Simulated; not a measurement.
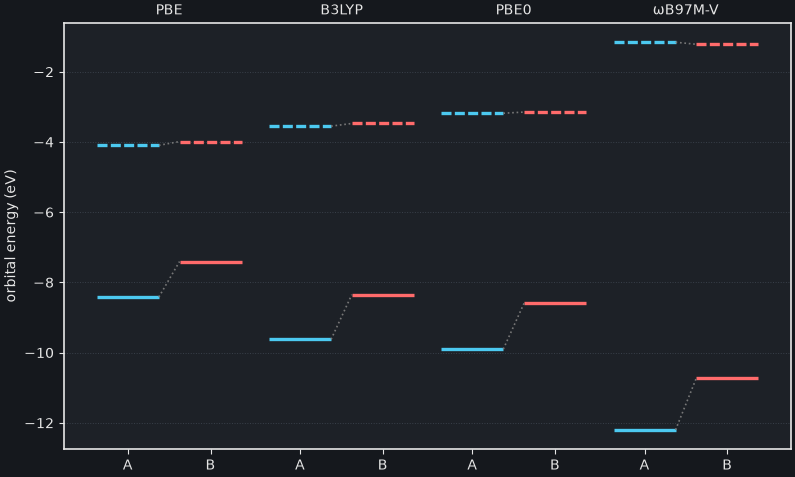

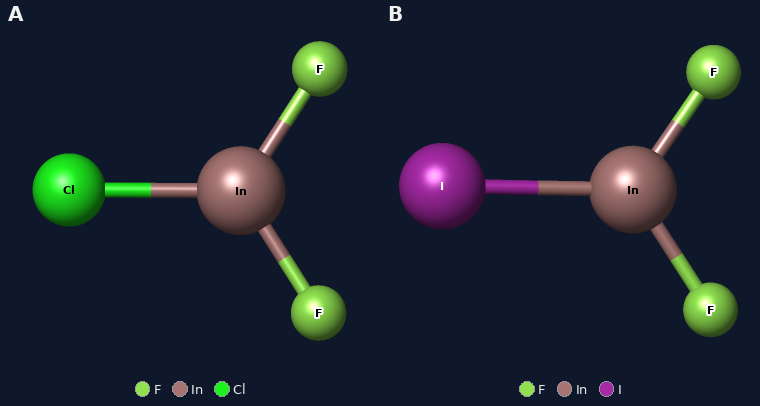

One change: A, InClF₂ (SMILES [F][In]([F])[Cl]), becomes B, InIF₂ (SMILES [F][In]([F])[I]). Cl on In is replaced by I. HOMO (solid) and LUMO (dashed) computed in def2-TZVPP at PBE0-D4/def2-TZVP geometries, both minima by their frequencies, gas phase.

Q: What does the change do to HOMO and LUMO?

A: PBE: the HOMO rises by 1.01 eV, the LUMO rises by 0.11 eV, and the separation goes from 4.32 to 3.42 eV. B3LYP: the HOMO rises by 1.27 eV, the LUMO rises by 0.08 eV, and the separation goes from 6.07 to 4.88 eV. PBE0: the HOMO rises by 1.30 eV, the LUMO rises by 0.03 eV, and the separation goes from 6.72 to 5.45 eV. ωB97M-V: the HOMO rises by 1.47 eV, the LUMO falls by 0.06 eV, and the separation goes from 11.04 to 9.51 eV.

Q: Do the functionals agree on the effect?

A: Not on every direction; the HOMO shift lies between 1.01 and 1.47 eV and the LUMO shift between −0.06 and 0.11 eV, while the separations themselves differ by up to 6.7 eV between functionals.

Note: core potentials past krypton; spin-orbit coupling is left out, and with In and I it can shift these values.
